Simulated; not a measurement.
## Geometry relaxation of TiSiH5Cl3O (part 1 of 2)

System: TiSiH5Cl3O.
Method: RKS PBE/def2-SVP.

The input holds or restrains some coordinates. It belongs to a series of runs on one base structure; here: pulled along the bonds that form and break, towards end B.

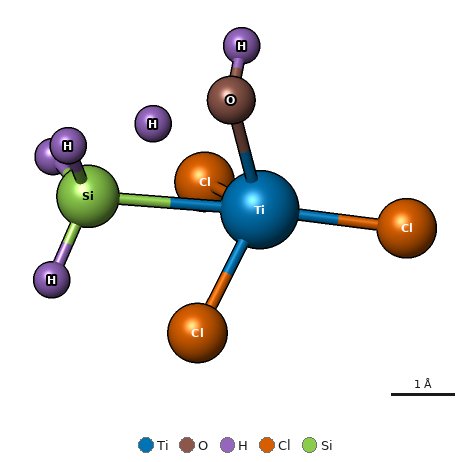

Figure 1. The structure as given in the input (ball-and-stick view, seen at a tilt). Sticks mark near contacts.

Input:
```yaml
crystal:
  periodic: [false, false, false]
  atoms:
    - { symbol: Ti, position_ang: [0.0, 0.0, 0.0] }
    - { symbol: O, position_ang: [0.0, 0.0, 2.27] }
    - { symbol: H, position_ang: [-0.9095, -0.2814, 2.6071] }
    - { symbol: Cl, position_ang: [2.2349, 0.0, -0.7892] }
    - { symbol: Cl, position_ang: [-1.1163, 1.9339, -0.7892] }
    - { symbol: Cl, position_ang: [-1.1163, -1.9339, -0.7892] }
    - { symbol: Si, position_ang: [1.4405, -2.1875, 0.8703] }
    - { symbol: H, position_ang: [0.6218, -3.3902, 0.7481] }
    - { symbol: H, position_ang: [2.6437, -2.3339, 0.0564] }
    - { symbol: H, position_ang: [1.8191, -1.9972, 2.2675] }
    - { symbol: H, position_ang: [0.7211, -1.095, 2.0782] }
basis:
  gaussian: { orbitals: def2-SVP }
hamiltonian:
  xc: pbe
relax:
  f_tol: 0.15
  max_steps: 25
  restrain:
    - { distance: [0, 6], at: 2.46, k: 30.0 }
    - { distance: [10, 1], at: 1.01, k: 30.0 }
    - { distance: [0, 1], at: 3.12, k: 30.0 }
    - { distance: [10, 6], at: 2.66, k: 30.0 }
```

Run on 4 threads of AMD EPYC (Zen 5), 32 GiB of memory available, shared host.

Launch command:
```bash
dft run input.yaml --threads 4 --pin off --max-ram 5120MiB --backend cpu --events-out ev --progress --plain --runs-dir out
```

Log:
```
The last accepted step is kept in [file] (removed where the run ends without a failure and the disk answers)
Engine: dft, x86_64-unknown-linux-gnu
Functional definition: PBE
  parameter kappa = 0.804
  parameter beta = 0.06672455060314922
  exchange = pbe_x(kappa = kappa, mu = beta*pi^2/3)
  correlation = pbe_c(beta = beta)
1594 factors; their error is unknown
mean field evaluation 1: about -70639.6278 eV, gradient 5.4e1 eV
mean field evaluation 2: about -70095.5484 eV, gradient 4.3e2 eV
mean field evaluation 4: about -70627.8382 eV, gradient 8.7e1 eV
mean field evaluation 8: about -70645.8651 eV, gradient 2.1e-1 eV
mean field evaluation 16: about -70632.9657 eV, gradient 5.3e1 eV
mean field evaluation 32: about -70644.1238 eV, gradient 7.0e0 eV
mean field -70645.78568908 eV, -2596.1847386402 hartree, gradient 2.2e-5 eV, S^2 0.000000; 4 other end points of the search recorded, 0 dependent functions left out
the calculation of the forces begins
reference -70645.78578437 eV, -2596.1847421420 hartree; 50, 50 occupied and 92, 92 virtual orbitals, 1594 factors
relax step   1: F+E_penalty+E_count = -70645.78568908 eV  Δ(F+E_penalty+E_count) = +0.000e0 eV  max|allowed force component| = 2.393e0 eV/Å  E_restraint = 25.27980740 eV  max|allowed force component, restraints' pulls added| = 2.639e1 eV/Å  Δτ_max = 0.0000 Å  (136 SCF iters, accepted)
  distance Ti 0 - Si 6 = 2.7600 Å
  distance H 10 - O 1 = 1.3251 Å
  distance Ti 0 - O 1 = 2.2700 Å
  distance H 10 - Si 6 = 1.7805 Å
these checks for a lower state are left out or cut short: starts, cluster_reference, orbital_swaps, neighbouring_geometries, increment
1594 factors; their error is unknown
mean field -70646.26806283 eV, -2596.2024655487 hartree, gradient 2.4e-5 eV, S^2 0.000000; 0 other end points of the search recorded, 0 dependent functions left out
[... from here on the field's lines of each further geometry are left out, up to the last ...]
relax step   2: F+E_penalty+E_count = -70646.26806283 eV  Δ(F+E_penalty+E_count) = -4.824e-1 eV  max|allowed force component| = 2.406e0 eV/Å  E_restraint = 11.42493984 eV  max|allowed force component, restraints' pulls added| = 1.651e1 eV/Å  Δτ_max = 0.1948 Å  (39 SCF iters, accepted)
relax step   3: F+E_penalty+E_count = -70646.36913060 eV  Δ(F+E_penalty+E_count) = -1.011e-1 eV  max|allowed force component| = 3.102e0 eV/Å  E_restraint = 3.70413064 eV  max|allowed force component, restraints' pulls added| = 8.592e0 eV/Å  Δτ_max = 0.1947 Å  (40 SCF iters, accepted)
relax step   4: F+E_penalty+E_count = -70646.42877643 eV  Δ(F+E_penalty+E_count) = -5.965e-2 eV  max|allowed force component| = 3.147e0 eV/Å  E_restraint = 0.54088249 eV  max|allowed force component, restraints' pulls added| = 2.551e0 eV/Å  Δτ_max = 0.1945 Å  (41 SCF iters, accepted)
relax step   5: F+E_penalty+E_count = -70646.91431874 eV  Δ(F+E_penalty+E_count) = -4.855e-1 eV  max|allowed force component| = 2.003e0 eV/Å  E_restraint = 0.07338402 eV  max|allowed force component, restraints' pulls added| = 2.828e0 eV/Å  Δτ_max = 0.1944 Å  (40 SCF iters, accepted)
relax step   6: F+E_penalty+E_count = -70647.36638671 eV  Δ(F+E_penalty+E_count) = -4.521e-1 eV  max|allowed force component| = 1.611e0 eV/Å  E_restraint = 0.05354119 eV  max|allowed force component, restraints' pulls added| = 1.607e0 eV/Å  Δτ_max = 0.1942 Å  (40 SCF iters, accepted)
relax step   7: F+E_penalty+E_count = -70647.57829256 eV  Δ(F+E_penalty+E_count) = -2.119e-1 eV  max|allowed force component| = 1.132e0 eV/Å  E_restraint = 0.03375771 eV  max|allowed force component, restraints' pulls added| = 9.162e-1 eV/Å  Δτ_max = 0.1955 Å  (39 SCF iters, accepted)
relax step   8: F+E_penalty+E_count = -70647.73346929 eV  Δ(F+E_penalty+E_count) = -1.552e-1 eV  max|allowed force component| = 8.495e-1 eV/Å  E_restraint = 0.02857439 eV  max|allowed force component, restraints' pulls added| = 6.339e-1 eV/Å  Δτ_max = 0.2000 Å  (39 SCF iters, accepted)
relax step   9: F+E_penalty+E_count = -70647.82980567 eV  Δ(F+E_penalty+E_count) = -9.634e-2 eV  max|allowed force component| = 8.013e-1 eV/Å  E_restraint = 0.02531612 eV  max|allowed force component, restraints' pulls added| = 3.497e-1 eV/Å  Δτ_max = 0.2000 Å  (32 SCF iters, accepted)
relax step  10: F+E_penalty+E_count = -70647.89201901 eV  Δ(F+E_penalty+E_count) = -6.221e-2 eV  max|allowed force component| = 8.389e-1 eV/Å  E_restraint = 0.02333347 eV  max|allowed force component, restraints' pulls added| = 3.030e-1 eV/Å  Δτ_max = 0.1998 Å  (32 SCF iters, accepted)
relax step  11: F+E_penalty+E_count = -70647.93198804 eV  Δ(F+E_penalty+E_count) = -3.997e-2 eV  max|allowed force component| = 9.443e-1 eV/Å  E_restraint = 0.01789262 eV  max|allowed force component, restraints' pulls added| = 2.506e-1 eV/Å  Δτ_max = 0.1964 Å  (32 SCF iters, accepted)
relax step  12: F+E_penalty+E_count = -70647.95456188 eV  Δ(F+E_penalty+E_count) = -2.257e-2 eV  max|allowed force component| = 7.705e-1 eV/Å  E_restraint = 0.02202776 eV  max|allowed force component, restraints' pulls added| = 2.351e-1 eV/Å  Δτ_max = 0.0922 Å  (32 SCF iters, accepted)
relax step  13: F+E_penalty+E_count = -70647.97451075 eV  Δ(F+E_penalty+E_count) = -1.995e-2 eV  max|allowed force component| = 6.882e-1 eV/Å  E_restraint = 0.02072683 eV  max|allowed force component, restraints' pulls added| = 1.391e-1 eV/Å  Δτ_max = 0.1454 Å  (39 SCF iters, accepted)
relax step  14: F+E_penalty+E_count = -70647.96191930 eV  Δ(F+E_penalty+E_count) = +1.259e-2 eV  max|allowed force component| = 1.093e0 eV/Å  E_restraint = 0.01813067 eV  max|allowed force component, restraints' pulls added| = 1.012e0 eV/Å  Δτ_max = 0.1814 Å  (37 SCF iters, rejected (line search))
relax step  15: F+E_penalty+E_count = -70647.97998353 eV  Δ(F+E_penalty+E_count) = -5.473e-3 eV  max|allowed force component| = 6.998e-1 eV/Å  E_restraint = 0.01843347 eV  max|allowed force component, restraints' pulls added| = 1.234e-1 eV/Å  Δτ_max = 0.0872 Å  (32 SCF iters, accepted)
relax step  16: F+E_penalty+E_count = -70647.98907197 eV  Δ(F+E_penalty+E_count) = -9.088e-3 eV  max|allowed force component| = 6.767e-1 eV/Å  E_restraint = 0.01775616 eV  max|allowed force component, restraints' pulls added| = 2.449e-1 eV/Å  Δτ_max = 0.0976 Å  (32 SCF iters, accepted)
relax step  17: F+E_penalty+E_count = -70648.00379128 eV  Δ(F+E_penalty+E_count) = -1.472e-2 eV  max|allowed force component| = 7.483e-1 eV/Å  E_restraint = 0.01696341 eV  max|allowed force component, restraints' pulls added| = 3.726e-1 eV/Å  Δτ_max = 0.1475 Å  (38 SCF iters, accepted)
relax step  18: F+E_penalty+E_count = -70648.02572899 eV  Δ(F+E_penalty+E_count) = -2.194e-2 eV  max|allowed force component| = 8.176e-1 eV/Å  E_restraint = 0.01644234 eV  max|allowed force component, restraints' pulls added| = 4.873e-1 eV/Å  Δτ_max = 0.1988 Å  (38 SCF iters, accepted)
relax step  19: F+E_penalty+E_count = -70648.05248584 eV  Δ(F+E_penalty+E_count) = -2.676e-2 eV  max|allowed force component| = 8.128e-1 eV/Å  E_restraint = 0.01762385 eV  max|allowed force component, restraints' pulls added| = 5.147e-1 eV/Å  Δτ_max = 0.1919 Å  (39 SCF iters, accepted)
relax step  20: F+E_penalty+E_count = -70648.06884617 eV  Δ(F+E_penalty+E_count) = -1.636e-2 eV  max|allowed force component| = 1.151e0 eV/Å  E_restraint = 0.01439541 eV  max|allowed force component, restraints' pulls added| = 1.012e0 eV/Å  Δτ_max = 0.1955 Å  (39 SCF iters, accepted)
relax step  21: F+E_penalty+E_count = -70648.09676498 eV  Δ(F+E_penalty+E_count) = -2.792e-2 eV  max|allowed force component| = 1.115e0 eV/Å  E_restraint = 0.01656186 eV  max|allowed force component, restraints' pulls added| = 8.021e-1 eV/Å  Δτ_max = 0.1893 Å  (38 SCF iters, accepted)
relax step  22: F+E_penalty+E_count = -70648.11297649 eV  Δ(F+E_penalty+E_count) = -1.621e-2 eV  max|allowed force component| = 9.897e-1 eV/Å  E_restraint = 0.01963399 eV  max|allowed force component, restraints' pulls added| = 6.957e-1 eV/Å  Δτ_max = 0.1617 Å  (32 SCF iters, accepted)
relax step  23: F+E_penalty+E_count = -70648.12749054 eV  Δ(F+E_penalty+E_count) = -1.451e-2 eV  max|allowed force component| = 7.464e-1 eV/Å  E_restraint = 0.02312155 eV  max|allowed force component, restraints' pulls added| = 2.424e-1 eV/Å  Δτ_max = 0.2000 Å  (37 SCF iters, accepted)
the calculation of the forces begins
reference -70648.14982854 eV, -2596.2716191630 hartree; 50, 50 occupied and 92, 92 virtual orbitals, 1594 factors
relax step  24: F+E_penalty+E_count = -70648.14973435 eV  Δ(F+E_penalty+E_count) = -2.224e-2 eV  max|allowed force component| = 8.789e-1 eV/Å  E_restraint = 0.02047351 eV  max|allowed force component, restraints' pulls added| = 1.384e-1 eV/Å  Δτ_max = 0.1113 Å  (32 SCF iters, accepted)
  distance Ti 0 - Si 6 = 2.4888 Å
  distance H 10 - O 1 = 0.9911 Å
  distance Ti 0 - O 1 = 3.1070 Å
  distance H 10 - Si 6 = 2.6632 Å
1594 factors; their error is unknown
mean field evaluation 224: about -70648.2331 eV, gradient 2.9e-2 eV
```

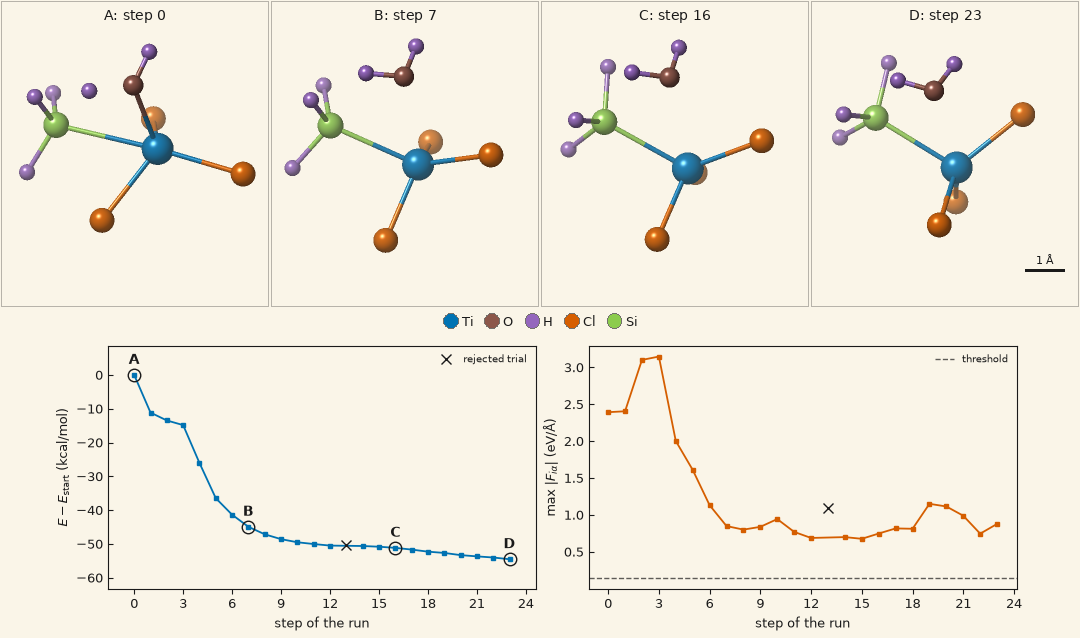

Figure 2. Frames of the restrained relaxation (ball-and-stick view, seen at a tilt) above the curves, on which the letters mark them (the first geometry is step 0 here and step 1 in the log).

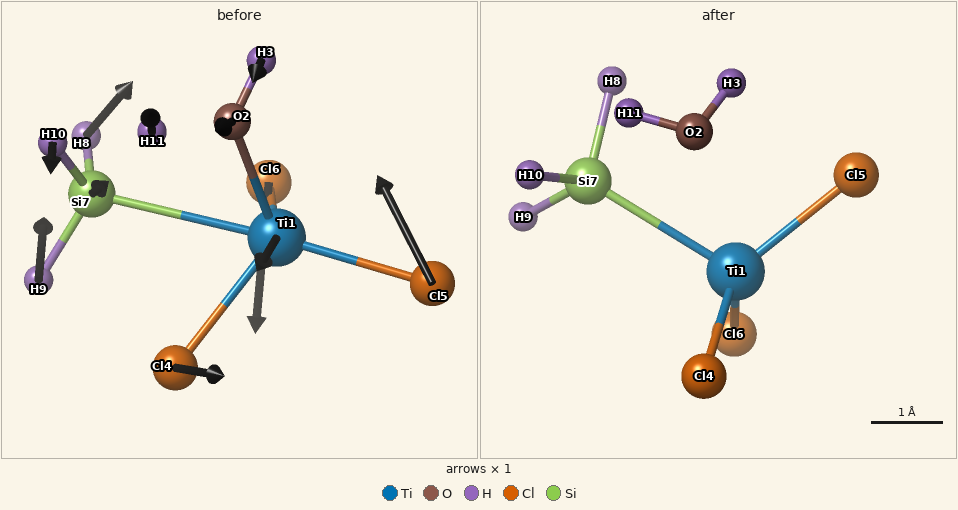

Figure 3. Before (left) and after (right) the restrained relaxation, at one scale (ball-and-stick view, seen at a tilt). The black arrows give the displacements, at true length. The energy falls by 54.5 kcal/mol in 23 geometry steps. Largest force component: 2.4 eV/Å at the start, 0.88 eV/Å at the end. The line search rejected the trial step at point 13 (counted from 0) and went back. Cl6 moves most after the best rigid fit: 2.18 Å. By element the largest moves are Cl 2.18 Å, H 1.43 Å, Ti 0.73 Å, O 0.51 Å, Si 0.39 Å. Among the contacts that change: Ti1–O2 2.270 → 3.107 Å, O2–H11 1.325 → 0.991 Å, Ti1–Si7 2.760 → 2.489 Å, Ti1–Cl6 2.368 → 2.164 Å. New bonds form: O2–H11 (1.33 → 0.99 Å). Bonds break: Ti1–O2 (2.27 → 3.11 Å). Among the angles that change: Cl5–Ti1–Si7 176.6° → 110.1°, Cl4–Ti1–Si7 67.2° → 105.3°, Cl6–Ti1–Si7 72.8° → 95.6°. (Atoms are counted from 1 in the order of the input.)

```
mean field -70648.14973435 eV, -2596.2716157016 hartree, gradient 1.1e-5 eV, S^2 0.000000; 1 other end points of the search recorded, 0 dependent functions left out
the calculation of the forces begins
reference -70648.14982854 eV, -2596.2716191630 hartree; 50, 50 occupied and 92, 92 virtual orbitals, 1594 factors
Total energy: -70648.14982854 eV, -2596.2716191630 hartree
Atom 0 at     0.276522    -0.369843    -0.575282 Å, force    -0.286100     0.878928     0.029006 eV/Å
Atom 1 at     0.450633     0.265455     2.461112 Å, force     0.290204    -0.530905    -0.218310 eV/Å
Atom 2 at    -0.482714     0.006085     2.588186 Å, force    -0.039600    -0.013636     0.011888 eV/Å
Atom 3 at     1.960391     1.007638    -0.698932 Å, force    -0.036947    -0.028444    -0.000482 eV/Å
Atom 4 at    -1.739145     0.242944     0.084987 Å, force     0.059050    -0.023718    -0.028151 eV/Å
Atom 5 at     0.092309    -1.505760    -2.408255 Å, force    -0.007544    -0.053725    -0.084163 eV/Å
Atom 6 at     1.087645    -2.272716     0.808679 Å, force     0.273960    -0.782028     0.422234 eV/Å
Atom 7 at    -0.078282    -2.858007     1.580561 Å, force    -0.005748     0.028070    -0.003075 eV/Å
Atom 8 at     1.701389    -3.416792     0.040694 Å, force     0.009945     0.005288    -0.014692 eV/Å
Atom 9 at     2.116331    -1.868428     1.842566 Å, force     0.016702    -0.002039     0.026486 eV/Å
Atom 10 at     0.953920    -0.515775     2.805683 Å, force    -0.273923     0.522208    -0.140741 eV/Å
Dipole moment:    -0.099944    -0.132034     0.280730 e Å
```

Trajectory as extended XYZ (Å, eV, eV/Å), 20 of the 24 frames kept, from step=1 to step=24:
```
11
Properties=species:S:1:pos:R:3:forces:R:3 step=1 energy=-70645.78569
Ti    0.0000    0.0000    0.0000    0.8735  -1.6050   0.1978
O     0.0000    0.0000    2.2700   -0.2393  -1.6211  -1.0859
H    -0.9095   -0.2814    2.6071    1.0982   0.2846  -0.3639
Cl    2.2349    0.0000   -0.7892   -1.3928   1.1690  -0.0863
Cl   -1.1163    1.9339   -0.7892    0.5921  -1.0394   0.6441
Cl   -1.1163   -1.9339   -0.7892    0.2882   1.6933   0.1892
Si    1.4405   -2.1875    0.8703   -0.6844  -0.0711  -1.5471
H     0.6218   -3.3902    0.7481   -0.3019  -0.8147   0.3953
H     2.6437   -2.3339    0.0564    0.6646  -0.3291  -0.0005
H     1.8191   -1.9972    2.2675    0.5200  -0.0594   1.5971
H     0.7211   -1.0950    2.0782   -1.4182   2.3931   0.0602
11
Properties=species:S:1:pos:R:3:forces:R:3 step=2 energy=-70646.26806
Ti    0.0451   -0.0697   -0.1282    0.4391  -0.6046   0.1808
O     0.0174   -0.0165    2.4139    1.0386  -1.9162  -1.8936
H    -0.9145   -0.2842    2.6107    0.4931  -0.1887   0.0037
Cl    2.2290    0.0117   -0.7945   -0.9069   1.0070  -0.4166
Cl   -1.1088    1.9208   -0.7831    0.6152  -1.1019   0.7266
Cl   -1.1169   -1.9237   -0.7914    0.0936   1.1713  -0.1728
Si    1.4543   -2.2170    0.7571   -1.3804   0.9406   1.5213
H     0.6175   -3.4024    0.7490   -0.3287  -1.0373   0.1516
H     2.6627   -2.3403    0.0461    1.6266  -0.6112  -0.7512
H     1.8178   -2.0008    2.2573    0.0211  -0.0647  -0.1422
H     0.6355   -0.9632    2.1931   -1.7112   2.4056   0.7924
```

Cost: the PBE/def2-SVP relaxation behind this (11 atoms in its input) took 24 s of wall time on 4 threads of AMD EPYC 9R45 (Zen 5). The machine was shared, and the program was a development build.
